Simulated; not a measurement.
## Run report: Si, single-point calculation

The run: single-point calculation of Si (Pm-3n, 6 atoms in the cell). Method and program: DFT, LDA, plane waves, PAW, no spin polarisation.

The structure was made by a generator, so it may or may not be a known phase. Figures and captions count atoms from 1; the log counts them from 0 in places.

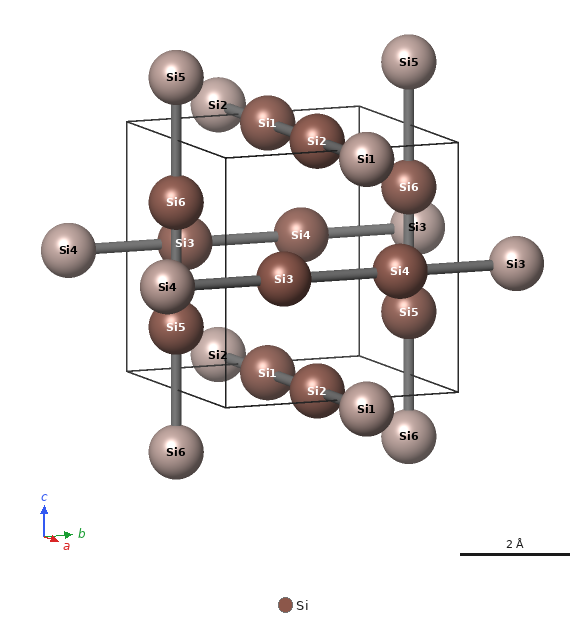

**Figure 1.** The structure (ball-and-stick view of the cell of the calculation, seen slightly off an axis; neighbours outside the cell are drawn fainter; atoms are numbered from 1 in the order of the input). Near neighbours in the crystal (not all of them lie inside the picture): Si has 2 Si at 2.33 Å.

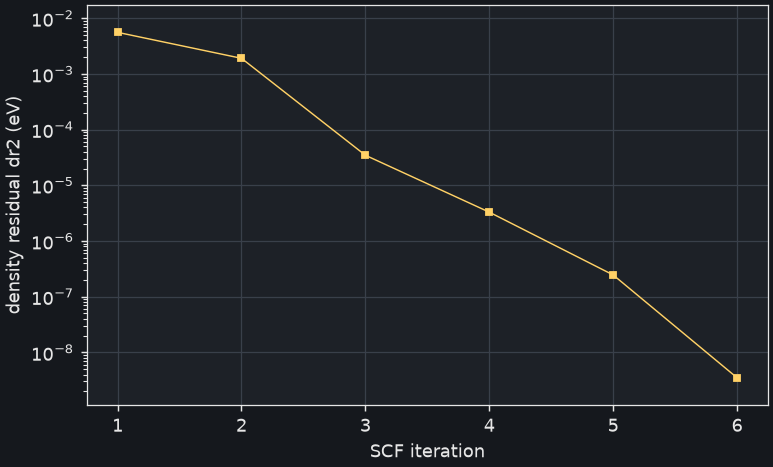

**Figure 2.** Convergence of the self-consistent field: density residual dr2 against the SCF iteration. The residual falls at every step.

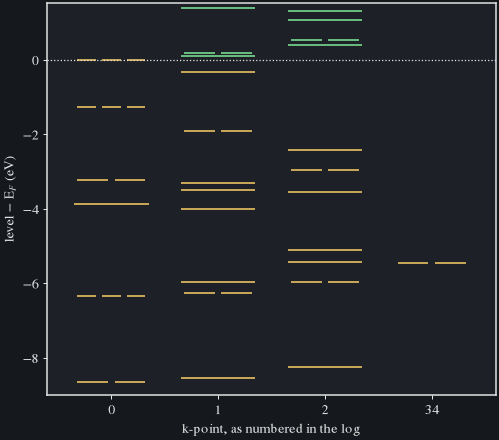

**Figure 3.** Kohn–Sham levels near the Fermi level (dotted) at the few k-points that the log prints; levels within 0.02 eV of each other stand side by side. The system is metallic on the full mesh.

These pictures come from the run below.

## Input file
```yaml
crystal:
  lattice:
    - [4.6604301138, 0.0, 0.0]
    - [0.0, 4.6604301138, 0.0]
    - [0.0, 0.0, 4.6604301138]
  atoms:
    - { symbol: Si, position: [0.25, 0.5, 0.0] }
    - { symbol: Si, position: [0.75, 0.5, 0.0] }
    - { symbol: Si, position: [0.0, 0.25, 0.5] }
    - { symbol: Si, position: [0.0, 0.75, 0.5] }
    - { symbol: Si, position: [0.5, 0.0, 0.25] }
    - { symbol: Si, position: [0.5, 0.0, 0.75] }
basis:
  ecutrho_ratio: 6
kpoints:
  mp_grid: { grid: [8, 8, 8] }
hamiltonian:
  xc: lda
scf:
  occupations: { method: gaussian, width: 0.1 }
output:
  forces: true
  eigenvalues: true
  stress: true
```

Command:
```bash
dft run input.yaml --threads 1 --pin off --max-ram 2048MiB --backend cpu --events-out ev --progress --plain --runs-dir out
```

## Output
```
Engine: dft, aarch64-unknown-linux-gnu
Pseudopotentials: kind: paw
Pseudopotential: Si, paw, valence charge 4, recommended cutoff 420 eV (normal), Si.paw
Functional definition: SPW92
  exchange = slater_x
  correlation = pw_c
Crystal: 6 atoms, lattice volume = 101.223 Å³
Basis set: ecut = 420 eV, 1935 PW (Γ)
Bands: 18, of which v1, the nominal top of the filled ones, is band 12 counted from 1 (11 counted from 0)
Symmetry: 48 space group operations
Space group: Pm-3n (ITA 223), of the structure as read, at distance tolerance 4.7e-5 Å
k-points: 35 of 512
Non-local potential: Si, projectors of the file, l = 0: 2, l = 1: 2, l = 2: 2
PAW form: soft (Blöchl's): semilocal exchange-correlation on the pseudo side does not see the compensation charge
PAW frozen core: Si, regenerated for the run's functional, and the local potential with it (the file was generated under x = pbe(κ = 0.804, μ = 0.2195149727645171), c = pbe(β = 0.06672455060314922))
PAW one-centre angular grid: Si, 110 points (default); XC on 64 Gauss nodes
Initial density: superposition of atomic densities (neutral atoms: chi_scale 0, normalization atom), corrected by the library's trained network
Initial wavefunctions: pseudopotential atomic-orbital guess
Functional: x = slater, c = lda
SCF iter   1: F=—  HF=-3648.449250 eV  |F-HF|=—  |Δ(HF+E_count)|=         —  Δρ=3.09e-3  dr2=5.59e-3  ethr=1.77e-3  ⟨swp⟩=5.8  Hψ=3825  notcnv=0
preconditioner: auto → Kerker (q_TF=auto, 2.146 Å⁻¹)  [metal: Δε(μ)=0.003 eV  Ē_g=7.577 eV  σ=0.100 eV  W_gap=0.02  n_scr=18 (ndim 8)  ℏωp=18.1 eV  f_vac=0.000  D(μ)=1.95/eV (n_scr^D=6)]
SCF iter   2: F=—  HF=-3648.450069 eV  |F-HF|=—  |Δ(HF+E_count)|=   8.19e-4  Δρ=1.77e-3  dr2=1.91e-3  ethr=2.33e-5  ⟨swp⟩=2.3  Hψ=1200  notcnv=0
SCF iter   3: F=—  HF=-3648.450468 eV  |F-HF|=—  |Δ(HF+E_count)|=   3.99e-4  Δρ=1.81e-4  dr2=3.47e-5  ethr=7.96e-6  ⟨swp⟩=2.7  Hψ=999  notcnv=0
SCF iter   4: F=—  HF=-3648.450482 eV  |F-HF|=—  |Δ(HF+E_count)|=   1.42e-5  Δρ=4.56e-5  dr2=3.30e-6  ethr=1.45e-7  ⟨swp⟩=2.3  Hψ=925  notcnv=0
SCF iter   5: F=—  HF=-3648.450483 eV  |F-HF|=—  |Δ(HF+E_count)|=   3.97e-7  Δρ=1.18e-5  dr2=2.46e-7  ethr=1.38e-8  ⟨swp⟩=2.2  Hψ=996  notcnv=0
SCF iter   6: F=-3648.450483 eV  HF=-3648.450483 eV  |F-HF|=5.83e-10  |Δ(HF+E_count)|=   5.21e-8  Δρ=2.01e-6  dr2=3.51e-9  ethr=4.17e-10  ⟨swp⟩=7.3  Hψ=3224  notcnv=0
SCF 1 converged in 6 iterations: F = -3648.450483 eV  dr2 = 3.51e-9
  greatest PAW one-centre occupation: 0.681 electrons in one spin orbital (limit 2), on the Si atom at site 5 (counted from 0), in its partial waves of l = 0
SCF converged after 6 iterations
Free energy (F): -3648.450483 eV
Harris-Foulkes:  -3648.450483 eV  (|F-HF|=5.83e-10)
Internal energy: -3648.440725 eV  (E = F + TS)
E sigma→0 (E₀):  -3648.445604 eV
Entropy (-TS):   -0.009758 eV (-1.626 meV/atom)
Fermi energy:    8.375642 eV
--- Per-component energies (eV) ---
  E_band       = 68.850270
  E_kinetic    = 242.935744
  E_local      = -80.218750  (includes V_loc(G=0)·N_el)
  E_nonlocal   = 160.015856
  E_hartree    = 23.050291
  E_xc         = -331.376607
  E_vxc        = -285.809137  (∫ρ·V_xc dr)
  E_paw        = -2913.515298  (= ΣΔE_a)
  E_vpaw       = -14.174168  (= ΣTr[D̂ρ^β])
  E_aug_tail   = 0.000012  (compensation charges beyond the density's cutoff)
  E_ewald      = -749.837958
  E_core_change = 0.505984  (= ΣΔE_core)
  E_smearing   = -0.009758  (= −TS)
  E_closure    = 0.000000  (closes the sum)
  Σ components = -3648.450483   (vs F -3648.450483, Δ=0.00e0)
--- Forces (eV/Å), atoms counted from 1 ---
  atom   1  Si    -0.00000000    -0.00000000     0.00000000
  atom   2  Si    -0.00000000     0.00000000     0.00000000
  atom   3  Si    -0.00000000     0.00000000    -0.00000000
  atom   4  Si     0.00000000     0.00000000    -0.00000000
  atom   5  Si     0.00000000     0.00000000    -0.00000000
  atom   6  Si     0.00000000     0.00000000    -0.00000000
  max |Σ_I F_I| component: 7.17e-17 eV/Å
--- Stress (GPa, compression-positive) ---
       -3.134643      -0.000000       0.000000
       -0.000000      -3.134643       0.000000
        0.000000       0.000000      -3.134643
  P = ⅓ Tr σ = -3.1346 GPa (-31.346 kbar)
--- Band table (eV; the first three rows and the last of 35) ---
  k-point 0: bands = ["-5.1024", "-0.2690", "-0.2690", "2.0273", "2.0273", "2.0273", "4.5144", "5.1383", "5.1383", "7.1174", "7.1174", "7.1174", "8.3776", "8.3776", "8.3776", "9.9412", "9.9412", "9.9412"]
  k-point 1: bands = ["-5.0042", "-0.7983", "-0.1687", "2.1246", "2.1246", "2.4099", "4.3836", "4.8892", "5.0594", "6.4769", "6.4769", "8.0415", "8.4738", "8.5658", "8.5658", "9.7656", "10.6587", "10.6587"]
  k-point 2: bands = ["-4.7109", "-1.7681", "0.1315", "2.4159", "2.4159", "2.9537", "3.2635", "4.8194", "5.4198", "5.4198", "5.9499", "8.7623", "8.9020", "8.9020", "9.4542", "9.6869", "11.7816", "11.9177"]
  k-point 34: bands = ["-0.8939", "-0.8939", "-0.8939", "-0.8939", "-0.8939", "-0.8939", "2.9118", "2.9118", "10.9248", "10.9248", "10.9248", "10.9248", "10.9248", "10.9248", "11.7103", "11.7103", "11.7103", "11.7103"]
```

## Key numbers

```tsv
quantity	value
outcome	converged
space group (tolerance 0.01 Å)	Pm-3n (223)
electrons treated	24
free energy	−3648.4505 eV
Fermi energy	8.376 eV
gap on the k-point mesh	none (metallic)
pressure	−3.13 GPa
largest force (length of the vector)	under 0.001 eV/Å
hardware	1 thread of Arm Neoverse V1, 24 GiB of memory available, shared host
wall time	4.2 s
peak memory	0.34 GiB
```

## Remarks

Settings chosen away from the usual ones: hamiltonian.xc set to lda (from pbe); basis.ecutrho_ratio set to 6; basis.ecutwfc removed.
